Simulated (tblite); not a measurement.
# Run report: C6H18AlNSi, geometry relaxation (part 1 of 4)

- system: C6H18AlNSi
- method: GFN2-xTB geometry optimisation, gas phase (tblite 0.8.0)

It belongs to a series of runs on one base structure; here: H on C replaced by CH2SiH3.

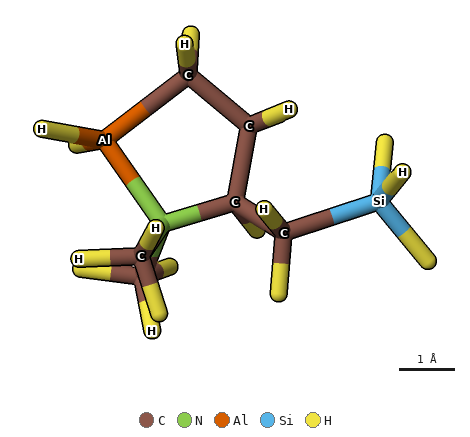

The input geometry (stick view, seen at a tilt). Sticks mark near contacts.

## Summary

- outcome: converged
- total energy: −755.5652 eV
- hardware: 1 CPU thread, shared host
- wall time: 1.9 s
- peak memory: 0.18 GiB

## The input
```
{"job": {"kind": "relax", "xc": "GFN2-xTB", "basis": "xTB"}, "charge": 0, "multiplicity": 1}
C     -1.929300    -1.036300    -0.776200
N     -1.056500    -0.234800     0.082900
C     -1.291400    -0.737600     1.416200
Al    -1.731800     1.566600    -0.094400
C      0.118700     2.274800    -0.237300
C      0.874900     1.073600    -0.580200
C      0.273400    -0.213600    -0.366600
C      1.224400    -1.040600     0.525600
Si     2.961500    -0.963300    -0.155100
H     -2.957300    -0.582500    -0.599200
H     -1.632500    -0.967900    -1.820300
H     -1.919800    -2.057700    -0.364700
H     -2.359400    -0.471400     1.700100
H     -1.271700    -1.846400     1.360900
H     -0.669400    -0.343500     2.211900
H     -2.580100     1.667100    -1.403500
H     -2.476600     2.045200     1.226900
H      0.164400     3.012900    -1.084800
H      0.441800     2.822700     0.678800
H      1.216800     1.152500    -1.645400
H      1.841700     1.133900     0.012900
H      0.287900    -0.786600    -1.321900
H      1.246100    -0.555000     1.527100
H      0.818800    -2.094100     0.545100
H      3.427100    -2.262000    -0.634200
H      3.125900     0.078700    -1.168100
H      3.832400    -0.608400     0.975600
```

The first line tells a small driver script what to run in tblite; the rest is the geometry in Å.

Launch command:
```bash
OMP_NUM_THREADS=1 python <driver script> task.json out
```

## What the program printed
```
step      E/eV     max force
  0    -753.63467    4.737
  1    -754.29583    1.698
  2    -754.44987    1.138
  3    -754.61224    0.612
  4    -754.70306    0.605
  5    -754.76758    0.467
  6    -754.80803    0.483
  7    -754.84496    0.421
  8    -754.87351    0.414
  9    -754.89572    0.345
 10    -754.91563    0.310
 11    -754.93612    0.278
 12    -754.95505    0.345
 13    -754.97189    0.350
 14    -754.98858    0.307
 15    -755.00538    0.275
 16    -755.02100    0.272
 17    -755.03397    0.259
 18    -755.04406    0.280
 19    -755.05377    0.324
 20    -755.06395    0.279
 21    -755.07287    0.194
 22    -755.08021    0.171
 23    -755.08661    0.199
 24    -755.09232    0.206
 25    -755.09736    0.172
 26    -755.10150    0.135
 27    -755.10524    0.133
 28    -755.10955    0.133
 29    -755.11449    0.142
 30    -755.11917    0.143
 31    -755.12318    0.142
 32    -755.12679    0.147
 33    -755.13055    0.140
 34    -755.13494    0.165
 35    -755.13985    0.167
 36    -755.14500    0.156
 37    -755.15002    0.152
 38    -755.15432    0.139
 39    -755.15789    0.124
 40    -755.16118    0.137
 41    -755.16434    0.136
 42    -755.16745    0.119
 43    -755.17086    0.131
 44    -755.17480    0.137
 45    -755.17899    0.160
 46    -755.18318    0.155
 47    -755.18716    0.163
 48    -755.19147    0.162
 49    -755.19650    0.146
 50    -755.20286    0.189
 51    -755.20912    0.155
 52    -755.21477    0.152
 53    -755.21955    0.150
 54    -755.22458    0.206
 55    -755.22982    0.182
 56    -755.23628    0.140
 57    -755.23916    0.138
 58    -755.24278    0.129
 59    -755.24589    0.124
 60    -755.24929    0.136
 61    -755.25271    0.157
 62    -755.25679    0.144
 63    -755.26156    0.135
 64    -755.26703    0.137
 65    -755.27308    0.155
 66    -755.27977    0.165
 67    -755.28652    0.162
 68    -755.29272    0.148
 69    -755.29844    0.128
 70    -755.30359    0.122
 71    -755.30818    0.122
 72    -755.31220    0.149
 73    -755.31624    0.167
 74    -755.32121    0.132
 75    -755.33218    0.181
 76    -755.34154    0.259
 77    -755.35461    0.300
 78    -755.36435    0.232
 79    -755.37384    0.220
 80    -755.38415    0.204
 81    -755.39374    0.233
 82    -755.40428    0.214
 83    -755.41173    0.161
 84    -755.41887    0.180
 85    -755.42577    0.213
 86    -755.43207    0.185
 87    -755.43820    0.140
 88    -755.44389    0.125
 89    -755.44914    0.137
 90    -755.45393    0.126
 91    -755.45740    0.105
 92    -755.46055    0.095
 93    -755.46373    0.126
 94    -755.46710    0.125
 95    -755.47007    0.097
 96    -755.47256    0.099
 97    -755.47490    0.105
 98    -755.47764    0.122
 99    -755.48061    0.130
100    -755.48336    0.112
101    -755.48567    0.095
102    -755.48767    0.087
103    -755.48956    0.085
104    -755.49150    0.080
105    -755.49354    0.085
106    -755.49564    0.096
107    -755.49780    0.098
108    -755.49989    0.114
109    -755.50200    0.087
110    -755.50419    0.093
111    -755.50640    0.084
112    -755.50843    0.091
113    -755.51037    0.081
114    -755.51232    0.099
115    -755.51415    0.079
116    -755.51551    0.070
117    -755.51646    0.066
118    -755.51740    0.066
119    -755.51860    0.077
120    -755.51993    0.088
121    -755.52124    0.099
122    -755.52263    0.105
123    -755.52498    0.096
124    -755.52702    0.124
125    -755.52986    0.119
126    -755.53186    0.127
127    -755.53368    0.101
128    -755.53552    0.091
129    -755.53814    0.110
130    -755.54065    0.085
131    -755.54182    0.073
132    -755.54281    0.068
133    -755.54372    0.062
134    -755.54493    0.066
135    -755.54596    0.064
136    -755.54715    0.082
137    -755.54866    0.091
138    -755.55024    0.085
139    -755.55164    0.072
140    -755.55291    0.078
141    -755.55417    0.069
142    -755.55520    0.120
143    -755.55594    0.115
144    -755.55711    0.065
145    -755.55813    0.059
146    -755.55874    0.039
147    -755.55931    0.037
148    -755.55962    0.031
149    -755.55983    0.033
150    -755.56001    0.031
151    -755.56020    0.024
152    -755.56038    0.022
153    -755.56055    0.023
154    -755.56068    0.020
155    -755.56080    0.021
156    -755.56089    0.021
157    -755.56100    0.024
158    -755.56112    0.024
159    -755.56129    0.023
160    -755.56149    0.023
161    -755.56167    0.025
162    -755.56184    0.026
163    -755.56201    0.031
164    -755.56219    0.034
165    -755.56237    0.032
166    -755.56256    0.032
167    -755.56276    0.036
168    -755.56300    0.039
169    -755.56323    0.036
170    -755.56342    0.026
171    -755.56359    0.024
172    -755.56379    0.029
173    -755.56403    0.029
174    -755.56426    0.026
175    -755.56447    0.031
176    -755.56465    0.038
177    -755.56481    0.037
178    -755.56493    0.022
179    -755.56499    0.014
180    -755.56503    0.012
181    -755.56506    0.018
182    -755.56509    0.017
183    -755.56512    0.011
184    -755.56514    0.011
185    -755.56517    0.009
```

## Trajectory as extended XYZ (Å, eV, eV/Å), 30 of the 186 frames kept, from step=0 to step=185
```
27
Properties=species:S:1:pos:R:3:forces:R:3 step=0 energy=-753.63467
C    -1.9293   -1.0363   -0.7762   -1.0460   0.5610   0.9670
N    -1.0565   -0.2348    0.0829   -1.7130  -0.2120   0.3560
C    -1.2914   -0.7376    1.4162   -1.7260  -0.4630   0.6470
Al   -1.7318    1.5666   -0.0944   -1.1910   2.0410   0.2930
C     0.1187    2.2748   -0.2373   -2.0770   2.2710   0.0590
C     0.8749    1.0736   -0.5802    3.9870   2.3650  -0.9740
C     0.2734   -0.2136   -0.3666    1.7230  -4.0730  -0.4160
C     1.2244   -1.0406    0.5256   -0.9970  -0.5250   0.2810
Si    2.9615   -0.9633   -0.1551    1.3620  -0.1230   0.0270
H    -2.9573   -0.5825   -0.5992    0.7230  -0.7080  -0.5880
H    -1.6325   -0.9679   -1.8203   -0.2750  -0.0330   0.0990
H    -1.9198   -2.0577   -0.3647   -0.1660  -0.0320  -0.8130
H    -2.3594   -0.4714    1.7001    0.9460  -0.1140  -0.2630
H    -1.2717   -1.8464    1.3609    0.2980   0.4180   0.6690
H    -0.6694   -0.3435    2.2119    0.1580   0.0850  -0.2550
H    -2.5801    1.6671   -1.4035   -0.0440  -0.2810  -0.0920
H    -2.4766    2.0452    1.2269   -0.0140  -0.4550  -0.1040
H     0.1644    3.0129   -1.0848    0.2050  -0.2500   0.7750
H     0.4418    2.8227    0.6788    0.2170  -0.3430  -0.5970
H     1.2168    1.1525   -1.6454   -0.2490  -0.0650   0.6160
H     1.8417    1.1339    0.0129   -0.7530  -0.0330  -0.4160
H     0.2879   -0.7866   -1.3219    0.0080   0.2950   0.1240
H     1.2461   -0.5550    1.5271   -0.1240  -0.7460  -0.5140
H     0.8188   -2.0941    0.5451    0.5820   0.9560   0.4920
H     3.4271   -2.2620   -0.6342   -0.1280  -0.0630  -0.1320
H     3.1259    0.0787   -1.1681    0.2990  -0.4710  -0.1930
H     3.8324   -0.6084    0.9756   -0.0060   0.0010  -0.0490
27
Properties=species:S:1:pos:R:3:forces:R:3 step=6 energy=-754.80803
C    -1.9680   -1.0231   -0.7505   -0.1670  -0.0840  -0.2460
N    -1.0820   -0.2382    0.0968   -0.2230  -0.0990  -0.0850
C    -1.3399   -0.7420    1.4432    0.0170   0.0540   0.0930
Al   -1.8440    1.7642   -0.0897    0.2130  -0.4330   0.0280
C     0.0459    2.3384   -0.2549    0.0750   0.1440  -0.0490
C     0.9350    1.1328   -0.5925    0.0790   0.0800  -0.0410
C     0.3316   -0.2836   -0.3825   -0.0700  -0.1330   0.1220
C     1.2681   -1.0828    0.5152   -0.2520   0.0060   0.1190
Si    3.0621   -1.0029   -0.1373   -0.0180  -0.1180   0.0750
H    -2.9917   -0.6444   -0.6633    0.0450  -0.0320   0.1240
H    -1.6883   -0.9501   -1.7929    0.0370   0.1990  -0.2450
H    -1.9593   -2.0861   -0.4809    0.0140   0.0170  -0.0050
H    -2.3666   -0.4663    1.7147    0.2070  -0.0390  -0.0490
H    -1.2444   -1.8376    1.4831   -0.0360   0.1690   0.0740
H    -0.6655   -0.3164    2.1749    0.0070   0.2630   0.0710
H    -2.6231    1.6350   -1.4288   -0.2290   0.0820  -0.0050
H    -2.5416    1.9903    1.2708   -0.2810  -0.0310   0.0580
H     0.1855    3.0865   -1.0467    0.0510   0.0450  -0.0030
H     0.4620    2.8236    0.6373   -0.0850   0.0330   0.0870
H     1.2372    1.1895   -1.6423   -0.0020   0.0570   0.1120
H     1.8492    1.1959    0.0145   -0.2440   0.0700  -0.1190
H     0.3033   -0.7902   -1.3585    0.0190   0.1420   0.1410
H     1.2311   -0.6419    1.5126    0.1910   0.0400  -0.0120
H     0.8872   -2.1020    0.6374    0.2220  -0.0050  -0.1700
H     3.4255   -2.3098   -0.6681    0.0790  -0.1330   0.0040
H     3.1957   -0.0150   -1.2076    0.2140  -0.2360  -0.0550
H     3.8749   -0.5973    1.0081    0.1360  -0.0580  -0.0250
27
Properties=species:S:1:pos:R:3:forces:R:3 step=13 energy=-754.97189
C    -1.9840   -1.0289   -0.7928    0.0660   0.0310   0.0570
N    -1.0998   -0.2572    0.0823    0.0550   0.0640  -0.0350
C    -1.3368   -0.7018    1.4533    0.0310   0.0670  -0.0360
Al   -1.8758    1.7005   -0.0727    0.1060   0.1730  -0.2120
C     0.0091    2.3793   -0.2575    0.2380  -0.2560  -0.0170
C     0.9154    1.1649   -0.5842    0.0250  -0.1850   0.0390
C     0.3325   -0.2771   -0.3649   -0.0580   0.0380  -0.0350
C     1.2896   -1.0800    0.5231   -0.0760   0.0670  -0.1030
Si    3.0927   -1.0697   -0.1196    0.0400   0.0060  -0.0940
H    -3.0126   -0.6804   -0.6523    0.0490   0.0280   0.0790
H    -1.7291   -0.8649   -1.8395    0.0000   0.0390   0.0650
H    -1.9576   -2.1020   -0.5708    0.1400   0.0120  -0.0460
H    -2.3613   -0.4449    1.7293   -0.0300   0.0210  -0.0670
H    -1.2131   -1.7851    1.5658    0.0750   0.0580  -0.0050
H    -0.6768   -0.1832    2.1435    0.0070   0.0680  -0.0160
H    -2.7218    1.6539   -1.3908   -0.0610  -0.0300   0.0410
H    -2.6606    1.9244    1.2510   -0.0790  -0.0880   0.0720
H     0.2111    3.1344   -1.0331   -0.1840  -0.0740   0.0930
H     0.4158    2.8406    0.6568   -0.1870  -0.0130   0.0320
H     1.2326    1.2112   -1.6323   -0.0930   0.0540   0.1620
H     1.8260    1.2334    0.0207   -0.0700   0.0360  -0.0500
H     0.3132   -0.7636   -1.3470    0.0600   0.0110   0.0570
H     1.2931   -0.6578    1.5303   -0.0240  -0.0470  -0.0620
H     0.9668   -2.1216    0.6051   -0.1210   0.0870   0.0170
H     3.4510   -2.3837   -0.6418    0.0000  -0.1910   0.1160
H     3.3191   -0.1687   -1.2387    0.0030   0.0940  -0.1190
H     3.9411   -0.6456    0.9891    0.0890  -0.0700   0.0670
27
Properties=species:S:1:pos:R:3:forces:R:3 step=19 energy=-755.05377
C    -1.9672   -1.0148   -0.8003    0.1150   0.0520   0.0480
N    -1.0924   -0.2385    0.0701    0.2180   0.0190  -0.0420
C    -1.3249   -0.6414    1.4500    0.0940   0.0430  -0.0690
Al   -1.8997    1.7083   -0.0954   -0.3040  -0.1120   0.0120
C    -0.0137    2.3486   -0.2372   -0.0500  -0.0130   0.0100
C     0.9168    1.1639   -0.5606   -0.0440   0.0410  -0.0330
C     0.3399   -0.2717   -0.3631    0.0610   0.1410  -0.1250
C     1.3088   -1.0749    0.5019    0.0130  -0.0380  -0.0420
Si    3.1272   -1.1183   -0.1446   -0.0580  -0.0460   0.0130
H    -2.9929   -0.7004   -0.5991   -0.0690  -0.0740   0.0310
H    -1.7557   -0.7838   -1.8429   -0.0040   0.0340   0.0040
H    -1.8800   -2.0958   -0.6439    0.0660   0.0190   0.0380
H    -2.3598   -0.4182    1.7021   -0.0760   0.0130   0.0010
H    -1.1504   -1.7090    1.6061    0.0660  -0.0290   0.0230
H    -0.6894   -0.0565    2.1094    0.0030   0.0310   0.0510
H    -2.8148    1.6601   -1.3575    0.0340   0.0070  -0.1000
H    -2.7418    1.8356    1.2188    0.0600   0.0230   0.0300
H     0.1619    3.1180   -0.9968   -0.0110   0.0750  -0.0230
H     0.3116    2.8274    0.6970    0.0540  -0.0560   0.0850
H     1.2051    1.2327   -1.6095    0.0920   0.0480  -0.0050
H     1.8281    1.2448    0.0360    0.0220   0.0070  -0.0090
H     0.3328   -0.7540   -1.3452   -0.0310   0.0120  -0.0470
H     1.3253   -0.6711    1.5135   -0.0060   0.0330   0.0240
H     0.9531   -2.1003    0.5757   -0.0390  -0.1730   0.0630
H     3.4563   -2.4912   -0.5490   -0.0640   0.0350   0.0280
H     3.3957   -0.2454   -1.2931   -0.0930  -0.0840   0.0850
H     4.0002   -0.7277    0.9694   -0.0490  -0.0070  -0.0520
27
Properties=species:S:1:pos:R:3:forces:R:3 step=26 energy=-755.10150
C    -1.9288   -0.9979   -0.7925   -0.0550  -0.0830  -0.0470
N    -1.0558   -0.2141    0.0603   -0.0500  -0.0490  -0.0210
C    -1.2902   -0.5938    1.4444    0.0260   0.0040   0.0130
Al   -1.9620    1.6754   -0.1176    0.0440   0.0760   0.0800
C    -0.0557    2.3268   -0.2217   -0.0360   0.0560  -0.0030
C     0.9211    1.1826   -0.5628    0.0090   0.0520  -0.0040
C     0.3640   -0.2585   -0.3898   -0.0320   0.0380   0.0100
C     1.3034   -1.0908    0.4826    0.0380   0.0120   0.0130
Si    3.1149   -1.1776   -0.1417    0.0710  -0.0390  -0.0110
H    -2.9650   -0.7522   -0.5464   -0.0440  -0.0120   0.0520
H    -1.7753   -0.7193   -1.8334    0.0240  -0.0080  -0.0350
H    -1.7847   -2.0754   -0.6716    0.0640  -0.0760  -0.0080
H    -2.3423   -0.4044    1.6643    0.0190  -0.0410   0.0340
H    -1.0741   -1.6492    1.6347    0.0270   0.0090   0.0130
H    -0.6994    0.0358    2.1055    0.0320   0.0220   0.0060
H    -2.8654    1.6620   -1.3972    0.0540  -0.0360   0.0080
H    -2.7812    1.7965    1.2260    0.0470   0.0160  -0.1260
H     0.1124    3.1316   -0.9478    0.0170   0.0400  -0.0020
H     0.2530    2.7769    0.7346   -0.0310  -0.0400   0.0470
H     1.2327    1.2862   -1.6014    0.0090   0.0040  -0.0650
H     1.8254    1.2708    0.0415    0.0390   0.0260   0.0770
H     0.3436   -0.7285   -1.3789    0.0030   0.0270   0.0060
H     1.3336   -0.6746    1.4890   -0.0630   0.0320   0.0370
H     0.9300   -2.1131    0.5764   -0.0640   0.0160  -0.0310
H     3.4268   -2.5651   -0.4881   -0.0410  -0.0410  -0.0420
H     3.3855   -0.3283   -1.2986   -0.0730  -0.0310  -0.0350
H     4.0137   -0.7754    0.9423   -0.0360   0.0270   0.0370
```

Hardware: one thread of AMD EPYC 9R45. The machine was shared with other jobs.
